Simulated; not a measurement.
# LaAg2Ge2: a short molecular-dynamics run

A trajectory of LaAg2Ge2, a slab with 5 atoms that was not relaxed first: 30 steps of 1.5 fs at constant energy, with velocities drawn for 600 K.

All numbers below are computed with an electronic-structure code (DFT PBE, plane waves, PAW, scalar-relativistic, no spin polarisation).

### 1 The starting structure

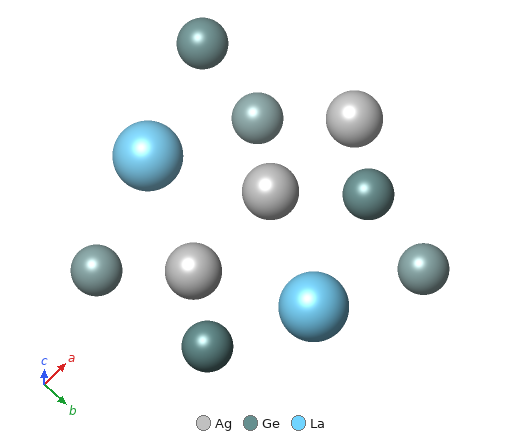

The starting structure, seen from above, slightly tilted (silver light grey, germanium teal, lanthanum blue). Each atom of the cell is drawn once, with copies of the slab's atoms added to fill out the patch; deeper layers are paler.

Structure file:

```cif
data_structure
_symmetry_space_group_name_H-M 'P 1'
_symmetry_Int_Tables_number 1
_cell_length_a 6.3062
_cell_length_b 6.3744
_cell_length_c 11.7252
_cell_angle_alpha 90.000
_cell_angle_beta 90.000
_cell_angle_gamma 90.038
_cell_volume 471.33
loop_
_atom_site_label
_atom_site_type_symbol
_atom_site_fract_x
_atom_site_fract_y
_atom_site_fract_z
_atom_site_occupancy
Ag1 Ag 0.49819 0.61567 0.12655 1
Ag2 Ag 0.00256 0.63191 0.11562 1
Ge1 Ge 0.75840 0.95308 0.17904 1
Ge2 Ge 0.74741 0.29542 0.04599 1
La1 La 0.24937 0.11777 0.11613 1
```

### 2 Dynamics

The input, input.yaml:

```yaml
crystal:
  lattice:
    - [6.306191, 0.0, 0.0]
    - [-0.004243, -6.374403, 0.0]
    - [0.0, 0.0, 11.725179]
  atoms:
    - { symbol: Ag, position: [0.498188, 0.615666, 0.126549] }
    - { symbol: Ag, position: [0.002559, 0.63191, 0.115617] }
    - { symbol: Ge, position: [0.758397, 0.953083, 0.179038] }
    - { symbol: Ge, position: [0.747409, 0.295424, 0.045988] }
    - { symbol: La, position: [0.249372, 0.117772, 0.116131] }
kpoints:
  mp_grid: { grid: [3, 3, 2] }
magnetization:
  spin_polarized: false
scf:
  occupations: { method: fermi_dirac, width: 0.1 }
hamiltonian:
  pseudopotentials: { kind: paw }
  xc: pbe
basis:
  ecutwfc: 420
md:
  timestep: 1.5
  n_steps: 30
  ensemble: nve
  temperature: 600.0
  initial_velocities: maxwell_boltzmann
  seed: 324472
```

Run with:

```console
dft run input.yaml --threads 2 --pin off --max-ram 2560MiB --backend cpu --events-out ev --progress --plain --runs-dir out
```

Standard output, cut to the lines that bear on the results:

```text
Warning: md: disabling space-group detection — thermal motion breaks the input geometry's symmetry, so no spatial operation reduces the k-mesh or symmetrises the density; time reversal is kept, so that k and −k are solved as one point where they differ and the mesh holds both, and exact [...]
Warning: RAYON_NUM_THREADS=2 ignored (pool sized by the plan → 2); use --threads N
[...]
Pseudopotentials: kind: paw
Pseudopotential: Ag, paw, valence charge 19, recommended cutoff 420 eV (normal), Ag.paw
Pseudopotential: Ge, paw, valence charge 14, recommended cutoff 420 eV (normal), Ge.paw
Pseudopotential: La, paw, valence charge 11, recommended cutoff 420 eV (normal), La.paw
Functional definition: PBE
[...]
Crystal: 5 atoms, lattice volume = 471.331 Å³
Basis set: ecut = 420 eV, 9215 PW (Γ), exchange–correlation on 90×90×160 points (8 copies of the dense FFT grid, shifted against one another)
Bands: 47, of which v1, the nominal top of the filled ones, is band 39 counted from 1 (38 counted from 0)
Symmetry: 1 space group operations
k-points: 10 of 18 (time reversal used)
[...]
SCF iter   1: F=—  HF=-30019.147176 eV  |F-HF|=—  |Δ(HF+E_count)|=         —  Δρ=1.35e-3  dr2=9.20e-3  ethr=1.77e-3  ⟨swp⟩=7.4  Hψ=1685  notcnv=0
[...]
md step     0: t =     0.00 fs  T =   600.0 K  F+E_penalty+E_count = -30019.15270660 eV  E_kin = 0.310224 eV  conserved = -30018.84248260 eV  (9 SCF iters)
[...]
md step     1: t =     1.50 fs  T =   598.9 K  F+E_penalty+E_count = -30019.15212810 eV  E_kin = 0.309645 eV  conserved = -30018.84248265 eV  (7 SCF iters)
[...]
SCF iter   5: F=—  HF=-30019.152109 eV  |F-HF|=—  |Δ(HF+E_count)|=   5.20e-5  Δρ=3.12e-6  dr2=5.89e-8  ethr=1.55e-9  ⟨swp⟩=2.0  Hψ=648  notcnv=0
```

### 3 The log goes on

Output, continued, cut to the lines that bear on the results:

```text
SCF iter   6: F=—  HF=-30019.152109 eV  |F-HF|=—  |Δ(HF+E_count)|=   3.83e-8  Δρ=1.36e-6  dr2=1.16e-8  ethr=7.64e-11  ⟨swp⟩=2.3  Hψ=729  notcnv=0
[...]
md step     2: t =     3.00 fs  T =   598.8 K  F+E_penalty+E_count = -30019.15210865 eV  E_kin = 0.309626 eV  conserved = -30018.84248284 eV  (7 SCF iters)
[...]
md step     9: t =    13.50 fs  T =   627.5 K  F+E_penalty+E_count = -30019.16690703 eV  E_kin = 0.324417 eV  conserved = -30018.84248972 eV  (3 SCF iters)
[...]
md step    16: t =    24.00 fs  T =   695.8 K  F+E_penalty+E_count = -30019.20225913 eV  E_kin = 0.359745 eV  conserved = -30018.84251391 eV  (3 SCF iters)
[...]
md step    23: t =    34.50 fs  T =   767.9 K  F+E_penalty+E_count = -30019.23960787 eV  E_kin = 0.397041 eV  conserved = -30018.84256698 eV  (3 SCF iters)
[...]
md step    29: t =    43.50 fs  T =   780.6 K  F+E_penalty+E_count = -30019.24624405 eV  E_kin = 0.403621 eV  conserved = -30018.84262277 eV  (3 SCF iters)
[...]
md step    30: t =    45.00 fs  T =   774.4 K  F+E_penalty+E_count = -30019.24304112 eV  E_kin = 0.400412 eV  conserved = -30018.84262938 eV  (7 SCF iters)
NSCF: frozen V_eff on 10 k-points
[...]
SCF converged after 7 iterations
Free energy (F): -30019.243041 eV
[...]
E sigma→0 (E₀):  -30019.213529 eV
Entropy (-TS):   -0.059024 eV (-11.805 meV/atom)
Fermi energy:    0.136398 eV
[...]
--- Forces (eV/Å), atoms counted from 1 ---
  atom   1  Ag    -0.01206254    -0.11949525    -0.16152541
  atom   2  Ag     0.40737488    -0.17151625     0.13739386
  atom   3  Ge    -0.10254433     0.44977458    -0.31988519
  atom   4  Ge    -0.26611610    -0.34198866     0.40289238
  atom   5  La    -0.02665069     0.18322984    -0.05888966
[...]
--- Band table (eV; the first three rows and the last of 10) ---
[...]
--- MD trajectory: 30 steps, t = 0.0 → 45.0 fs ---
  final state: T = 774.4 K   F+E_penalty+E_count = -30019.24304112 eV   E_kin = 0.400412 eV
  conserved energy: peak-to-peak 1.468e-4 eV (2.936e-5 eV/atom) over 45.0 fs
```

Run time: 3.8 min. Hardware: 2 threads of Arm Neoverse V1, shared host; peak memory 0.83 GiB.

### 4 Frames and traces

The trajectory, every 2 steps (energies from step 0); msd is the mean square displacement from the start, the centre of mass held:

| time (fs) | T (K) | potential energy change (meV/atom) | total energy change (meV/atom) | msd Ge (Å²) | msd Ag (Å²) | msd La (Å²) |
| --- | --- | --- | --- | --- | --- | --- |
| 0.0 | 600 | 0.0 | 0.00 | 0.000 | 0.000 | 0.000 |
| 3.0 | 599 | 0.1 | 0.00 | 0.000 | 0.000 | 0.000 |
| 6.0 | 602 | -0.2 | 0.00 | 0.000 | 0.000 | 0.000 |
| 9.0 | 609 | -1.0 | 0.00 | 0.001 | 0.001 | 0.001 |
| 12.0 | 620 | -2.1 | 0.00 | 0.002 | 0.002 | 0.002 |
| 15.0 | 635 | -3.7 | 0.00 | 0.002 | 0.003 | 0.003 |
| 18.0 | 653 | -5.5 | 0.00 | 0.004 | 0.004 | 0.004 |
| 21.0 | 674 | -7.6 | 0.00 | 0.005 | 0.006 | 0.005 |
| 24.0 | 696 | -9.9 | -0.01 | 0.007 | 0.007 | 0.007 |
| 27.0 | 718 | -12.3 | -0.01 | 0.009 | 0.009 | 0.009 |
| 30.0 | 740 | -14.5 | -0.01 | 0.012 | 0.011 | 0.011 |
| 33.0 | 760 | -16.5 | -0.01 | 0.015 | 0.013 | 0.013 |
| 36.0 | 775 | -18.1 | -0.02 | 0.018 | 0.016 | 0.015 |
| 39.0 | 784 | -19.0 | -0.02 | 0.023 | 0.018 | 0.018 |
| 42.0 | 784 | -19.1 | -0.03 | 0.027 | 0.021 | 0.021 |
| 45.0 | 774 | -18.1 | -0.03 | 0.032 | 0.024 | 0.024 |

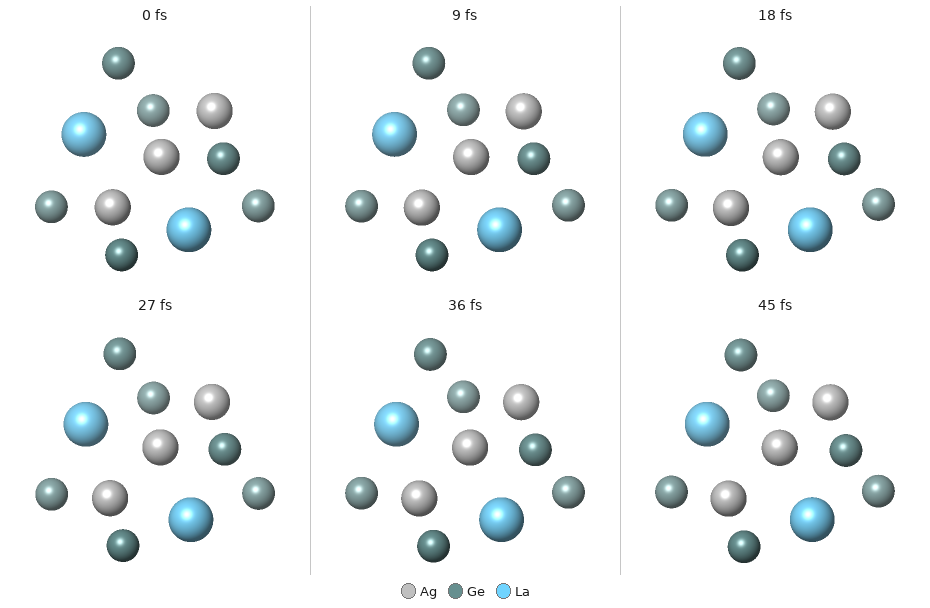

Six frames of the run, seen from above, slightly tilted. Each atom of the cell is drawn once, with copies of the slab's atoms added to fill out the patch; deeper layers are paler. Atoms are followed across the cell's faces.

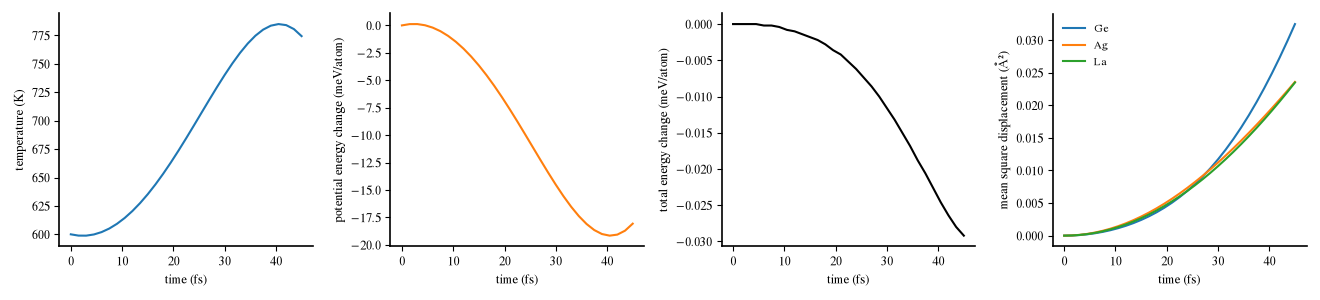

Time series of the run, each on its own scale.

### 5 Positions and forces

Extended XYZ, with forces in eV/Å:

```xyz
5
Lattice="6.306 0.000 0.000 -0.004 -6.374 0.000 0.000 0.000 11.725" Properties=species:S:1:pos:R:3:forces:R:3 pbc="T T T" time_fs=6.0 T=602 dE=-0.0010
Ag    3.128   -3.921    1.486   -0.099   -0.081   -0.138
Ag   -0.010   -4.015    1.346    0.221    0.166    0.004
Ge    4.786   -6.084    2.102   -0.187   -0.580   -0.936
Ge    4.732   -1.871    0.533    0.034    0.519    1.082
La    1.584   -0.766    1.369    0.031   -0.024   -0.012
5
Lattice="6.306 0.000 0.000 -0.004 -6.374 0.000 0.000 0.000 11.725" Properties=species:S:1:pos:R:3:forces:R:3 pbc="T T T" time_fs=12.0 T=620 dE=-0.0106
Ag    3.117   -3.917    1.489   -0.073   -0.083   -0.146
Ag   -0.033   -4.001    1.337    0.256    0.124    0.022
Ge    4.793   -6.095    2.100   -0.182   -0.530   -0.929
Ge    4.753   -1.857    0.531   -0.023    0.478    1.073
La    1.597   -0.781    1.376    0.022    0.010   -0.019
5
Lattice="6.306 0.000 0.000 -0.004 -6.374 0.000 0.000 0.000 11.725" Properties=species:S:1:pos:R:3:forces:R:3 pbc="T T T" time_fs=16.5 T=644 dE=-0.0227
Ag    3.108   -3.915    1.490   -0.058   -0.085   -0.151
Ag   -0.049   -3.991    1.330    0.281    0.089    0.037
Ge    4.798   -6.105    2.096   -0.175   -0.480   -0.913
Ge    4.768   -1.844    0.534   -0.064    0.441    1.052
La    1.606   -0.792    1.381    0.016    0.035   -0.025
5
Lattice="6.306 0.000 0.000 -0.004 -6.374 0.000 0.000 0.000 11.725" Properties=species:S:1:pos:R:3:forces:R:3 pbc="T T T" time_fs=22.5 T=685 dE=-0.0438
Ag    3.096   -3.912    1.491   -0.042   -0.090   -0.156
Ag   -0.070   -3.977    1.321    0.313    0.038    0.059
Ge    4.803   -6.120    2.087   -0.162   -0.390   -0.870
Ge    4.788   -1.826    0.541   -0.117    0.373    0.999
La    1.618   -0.807    1.388    0.008    0.068   -0.033
5
Lattice="6.306 0.000 0.000 -0.004 -6.374 0.000 0.000 0.000 11.725" Properties=species:S:1:pos:R:3:forces:R:3 pbc="T T T" time_fs=28.5 T=730 dE=-0.0670
Ag    3.084   -3.909    1.492   -0.032   -0.097   -0.159
Ag   -0.090   -3.962    1.312    0.343   -0.016    0.082
Ge    4.808   -6.137    2.073   -0.146   -0.259   -0.793
Ge    4.807   -1.806    0.553   -0.165    0.272    0.911
La    1.631   -0.822    1.395    0.000    0.101   -0.041
5
Lattice="6.306 0.000 0.000 -0.004 -6.374 0.000 0.000 0.000 11.725" Properties=species:S:1:pos:R:3:forces:R:3 pbc="T T T" time_fs=33.0 T=760 dE=-0.0826
Ag    3.075   -3.907    1.492   -0.025   -0.103   -0.161
Ag   -0.105   -3.952    1.306    0.363   -0.059    0.098
Ge    4.810   -6.151    2.060   -0.133   -0.123   -0.707
Ge    4.821   -1.790    0.566   -0.198    0.161    0.815
La    1.640   -0.833    1.400   -0.006    0.124   -0.046
5
Lattice="6.306 0.000 0.000 -0.004 -6.374 0.000 0.000 0.000 11.725" Properties=species:S:1:pos:R:3:forces:R:3 pbc="T T T" time_fs=39.0 T=784 dE=-0.0951
Ag    3.063   -3.905    1.492   -0.018   -0.111   -0.162
Ag   -0.123   -3.937    1.297    0.387   -0.115    0.119
Ge    4.814   -6.170    2.040   -0.116    0.121   -0.544
Ge    4.839   -1.768    0.585   -0.236   -0.049    0.639
La    1.652   -0.847    1.407   -0.016    0.154   -0.053
5
Lattice="6.306 0.000 0.000 -0.004 -6.374 0.000 0.000 0.000 11.725" Properties=species:S:1:pos:R:3:forces:R:3 pbc="T T T" time_fs=45.0 T=774 dE=-0.0903
Ag    3.051   -3.903    1.492   -0.012   -0.119   -0.162
Ag   -0.140   -3.924    1.289    0.407   -0.172    0.137
Ge    4.817   -6.188    2.018   -0.103    0.450   -0.320
Ge    4.856   -1.746    0.607   -0.266   -0.342    0.403
La    1.664   -0.861    1.414   -0.027    0.183   -0.059
```

### 6 Outcome

| quantity | value |
| --- | --- |
| length | 30 steps of 1.5 fs |
| temperature, first and last step | 600 and 774 K |
| temperature, second half | mean 751 K, from 685 to 785 K |
| potential energy, second half | -16 meV/atom from the start |
| largest change of the total energy | 0.03 meV/atom |
| mean square displacement, second half | Ge 0.017, Ag 0.014, La 0.014 Å² |

**Reading.** The temperature starts at 600 K and averages 751 K in the second half, where it ranges from 685 to 785 K; the start was no minimum (force components up to 1.1 eV/Å), and the potential energy that it sheds (16 meV/atom) turns into motion. The total energy strays from its start by at most 0.03 meV/atom, under 0.1 % of the mean kinetic energy, so a step of 1.5 fs is short enough over this time. The farthest move is 0.21 Å, and the mean nearest distance 2.7 Å: no atom has changed site so far. 45 fs on 5 atoms is far too short and small for converged averages.
